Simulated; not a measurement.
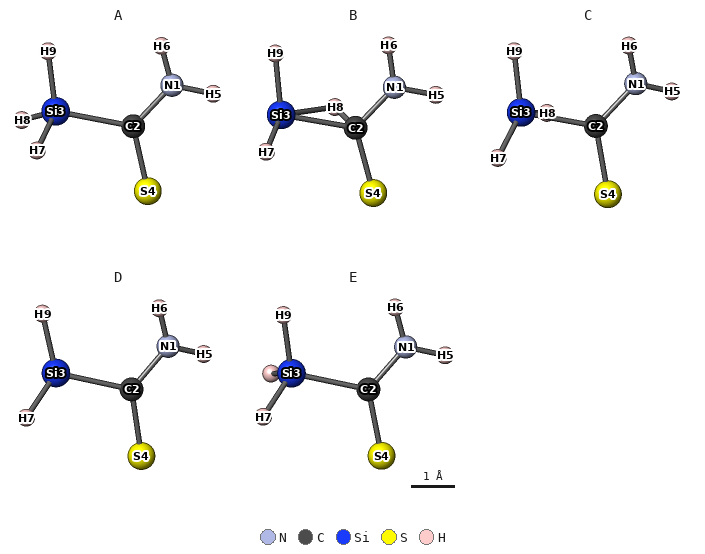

5 geometries from one relaxation of CH5NSSi, in shuffled order. The picture is a ball-and-stick view, seen at a tilt.

The run was meant to prepare an end point of a later path (hydrogen shift) calculation, from a guessed geometry; whether the relaxed structure still is that end point isn't judged here.

Method: RKS PBE0/def2-SVP. Settings: no spin polarisation; force threshold 0.02 eV/Å; at most 50 steps.

Order the frames from highest to lowest energy.

Answer. B, C, D, E, A. They are steps 0, 3, 5, 8, 13, at +430.6 kJ/mol, +219.6 kJ/mol, +88.2 kJ/mol, +8.62 kJ/mol relative to the last. The energy falls by 430.6 kJ/mol in 13 geometry steps. Largest force component: 6.5 eV/Å at the start, 0.017 eV/Å at the end. H8 moves most after the best rigid fit: 1.87 Å. Largest moves by element: H 1.87 Å, N 0.32 Å, C 0.30 Å, Si 0.28 Å, S 0.23 Å. Some distances before and after: C2–H8 1.090 → 2.767 Å, Si3–H8 1.911 → 1.489 Å, Si3–H7 1.543 → 1.489 Å, N1–H5 1.065 → 1.016 Å. Bonds break: C2–H8 (1.09 → 2.77 Å). Among the angles between lasting bonds that change: H5–N1–H6 112.6° → 118.8°, C2–N1–H6 127.4° → 122.0°, H7–Si3–H9 104.2° → 109.0°.

Timing: the PBE0/def2-SVP relaxation behind this (9 atoms in its input) took 38 s on 2 threads of Intel Xeon Platinum 8259CL (Skylake/Cascade Lake), with a peak memory of 0.2 GiB. Command: `dft run input.yaml --threads 2 --pin off --max-ram 3072MiB --backend cpu --events-out ev --progress --plain --runs-dir out`. The host was shared, and the program was a development build.
